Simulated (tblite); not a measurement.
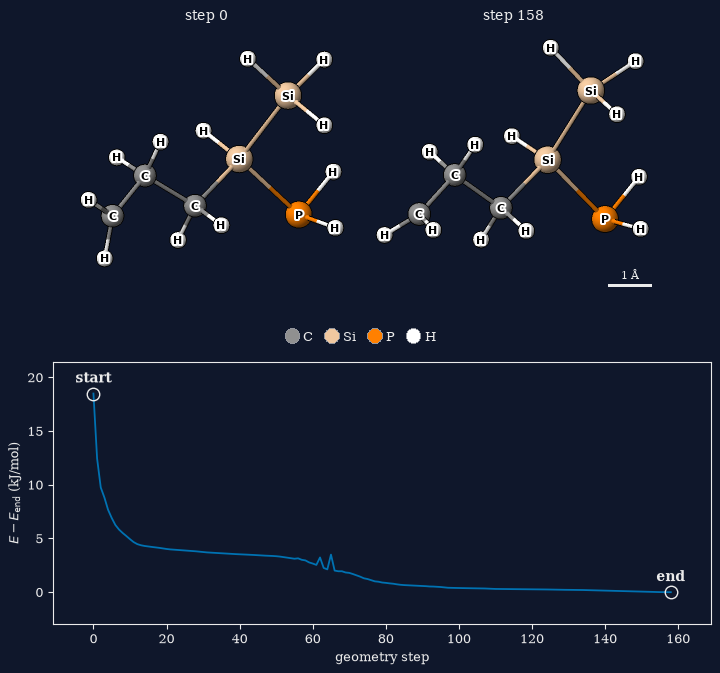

First and last geometry of a relaxation of C$_{3}$H$_{12}$PSi$_{2}$ (multiplicity 2), with the history of the run. Style: ball-and-stick. Shown at a tilt.

All numbers below come from GFN2-xTB geometry optimisation, gas phase (tblite). 

Question: Read the history and describe the run.

Answer: It converged. The largest move after the best rigid fit is that of an H atom, 1.15 Å. Largest moves by element: H 1.15 Å, Si 0.15 Å, P 0.11 Å, C 0.08 Å. Some distances before and after: H–P 1.423 → 1.383 Å, C–Si 1.874 → 1.913 Å, Si–Si 2.300 → 2.335 Å, H–Si 1.496 → 1.465 Å. Among the angles between lasting bonds that change: Si–Si–P 110.6° → 116.7°, P–Si–H 107.1° → 103.1°, Si–P–H 97.6° → 94.4°. Over 158 geometry steps the energy falls by 18.5 kJ/mol.

The GFN2-xTB geometry optimisation behind this (18 atoms in its input) needed 1.1 s of wall time on one thread of Arm Neoverse V2, with a peak memory of 0.18 GiB. The host was shared with other jobs, which can slow a run.
